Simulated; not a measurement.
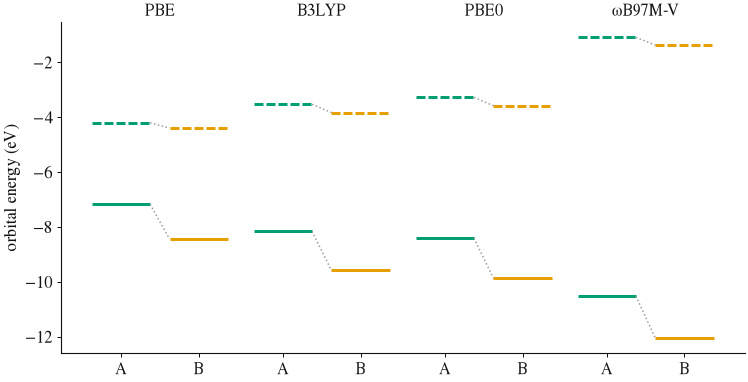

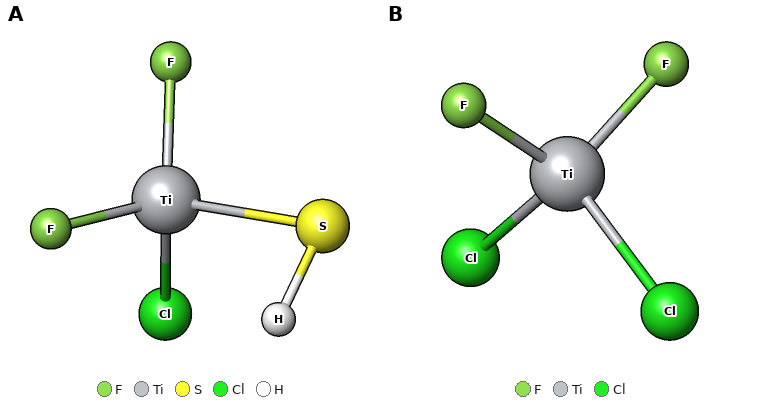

One change: A, TiHSClF₂ (SMILES [F][Ti]([F])([SH])[Cl]), becomes B, TiCl₂F₂ (SMILES [F][Ti]([F])([Cl])[Cl]). SH on Ti is replaced by Cl. HOMO (solid) and LUMO (dashed) computed in def2-TZVPP at PBE0-D4/def2-TZVP geometries, both minima by their frequencies, gas phase.

**What does the change do to HOMO and LUMO?**

PBE: the HOMO falls by 1.27 eV, the LUMO falls by 0.20 eV, and the separation goes from 2.97 to 4.05 eV. B3LYP: the HOMO falls by 1.43 eV, the LUMO falls by 0.30 eV, and the separation goes from 4.63 to 5.76 eV. PBE0: the HOMO falls by 1.46 eV, the LUMO falls by 0.30 eV, and the separation goes from 5.13 to 6.29 eV. ωB97M-V: the HOMO falls by 1.53 eV, the LUMO falls by 0.28 eV, and the separation goes from 9.43 to 10.68 eV.

**Do the functionals agree on the effect?**

They agree on the direction for both levels; the HOMO shift lies between −1.53 and −1.27 eV and the LUMO shift between −0.30 and −0.20 eV, while the separations themselves differ by up to 6.6 eV between functionals.
